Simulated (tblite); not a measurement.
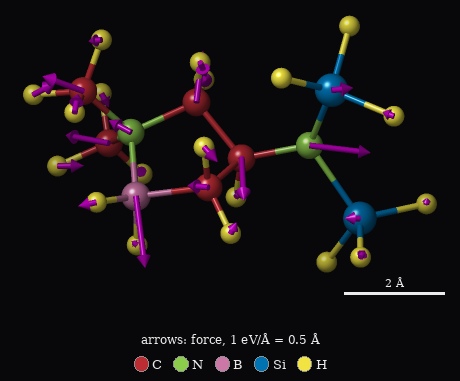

Starting geometry of C$_{5}$H$_{19}$BN$_{2}$Si$_{2}$ with the computed forces as purple arrows. The picture is a ball-and-stick view, seen at a tilt.

Level of theory: GFN2-xTB geometry optimisation, gas phase (tblite 0.8.0). 

**What follows when this structure is relaxed?**

It isn't relaxed: the largest force vector, on the B atom, is 3.00 eV/Å. The final displacements have little in common with the starting forces (cosine between the two patterns 0.17). An H atom moves most after the best rigid fit: 1.05 Å. Largest moves by element: H 1.05 Å, C 0.44 Å, B 0.33 Å, N 0.21 Å, Si 0.13 Å. Some distances before and after: B–N 1.529 → 1.682 Å, C–C 1.469 → 1.527 Å, C–N 1.406 → 1.455 Å, N–Si 1.784 → 1.739 Å. Among the angles between lasting bonds that change: B–C–C 95.7° → 105.0°, H–C–H 116.0° → 106.7°, N–B–H 115.9° → 106.9°. Among other motions, torsion angles change about C–N by about 45°, B–C by about 30°, B–N by about 25°. The energy falls by 33.2 kcal/mol in 139 geometry steps. Cost: 1.6 s on 1 thread of Intel(R) Xeon(R) 6975P-C (shared host).
